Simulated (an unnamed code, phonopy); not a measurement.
# ScB (hypothetical): free energy at 300 K against volume, fitted and tested on a withheld row

System: ScB (hypothetical), 1 Sc and 1 B in the cell, space group Pm-3m. From the study “ScB (hypothetical, Pm-3m): phonons against volume”.

Method: DFT PBEsol, scalar-relativistic, plane waves, PAW (unnamed code). Settings shared by all rows: cutoff 420 eV. The cutoff lies under the value recommended for these files.

Results; the value marked ? is withheld:

```
volume (Å³/atom)  free energy at 300 K (meV/atom)
          12.238                            10.00
          12.427                                ?
          12.616                             1.14
          12.806                             0.22
          12.995                             1.43
          13.247                             6.11
```

**Question.** Fit the rows given and predict the free energy at 300 K at volume = 12.427 Å³/atom.

**Law.** Energy against volume follows the Birch–Murnaghan form, which is a polynomial in the Eulerian strain: second order (which fixes B′ at 4), a parabola in t = (V/12.806)^(−2/3) − 1. In symbols, E = c0 + c1 t + c2 t², with free energy at 300 K in meV/atom.

**Fit.** Least squares on 5 rows gives c0 = 0.21951, c1 = -18.657 and c2 = 10981.8.

```
volume (Å³/atom)           t  computed     fit  computed − fit
          12.238    0.030707     10.00  10.002          -0.002
          12.616    0.010015      1.14   1.134           0.006
          12.806           0      0.22   0.220           0.000
          12.995  -0.0097197      1.43   1.438          -0.008
          13.247   -0.022319      6.11   6.106           0.004
```

The slope vanishes at t = 8.49e-4, so the minimum lies at V = 12.806 × (1 + t)^(−3/2) = 12.79 Å³/atom. There B = V d²E/dV² = (4/9)(1 + t)² (d²E/dt²) / V = 122 GPa.

**Prediction.** At volume = 12.427 Å³/atom, t = 0.02023, so the law predicts 4.336 meV/atom. The computed value is 4.35 meV/atom, 0.014 above the prediction. The row lies between fitted rows, so this is an interpolation. The miss is 2.8 times the rms residual of the fit, 0.005.

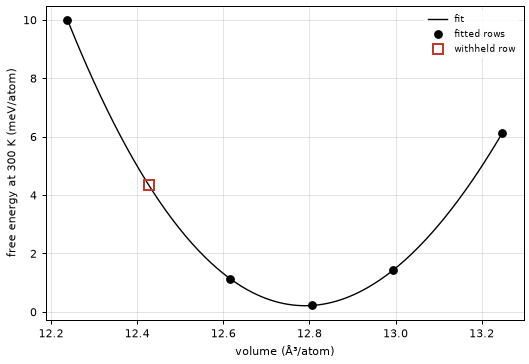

The rows, the fitted law and the withheld row.

Measured cost of this study's runs, whether or not they are used above (unnamed code, PBEsol, ScB, 2 atoms, cutoff 420 eV), all on 4 threads of Intel Xeon 6975P-C (Granite Rapids), shared host:

| run | k-mesh | q-mesh | runs | wall time |
| --- | --- | --- | --- | --- |
| SCF | 6×6×6 | – | 1 | 0.34 s |
| cell relaxation | 6×6×6 | – | 1 | 1.5 s |
| cell relaxation | 14×14×14 | – | 1 | 1.2 s |
| SCF | 14×14×14 | – | 1 | 1.6 s |
| cell relaxation | 16×16×16 | – | 1 | 2.1 s |
| DFPT phonons | 16×16×16 | 4×4×4 | 6 | 2.2 to 3.2 min each |
| SCF | 16×16×16 | – | 5 | 0.51 to 1.1 s each |

[Logs are printed without paths, hosts, clocks, repeated set-up lines and the standing remarks that a program may print on its own settings, such as how far it seeks lower states.]

[Hosts, paths, dates, database ids (printed as entryN), source tags and the programs' standing remarks are cut or masked in the printed files.]

[A step with changed settings may run another functional than the one named; its input shows which.]
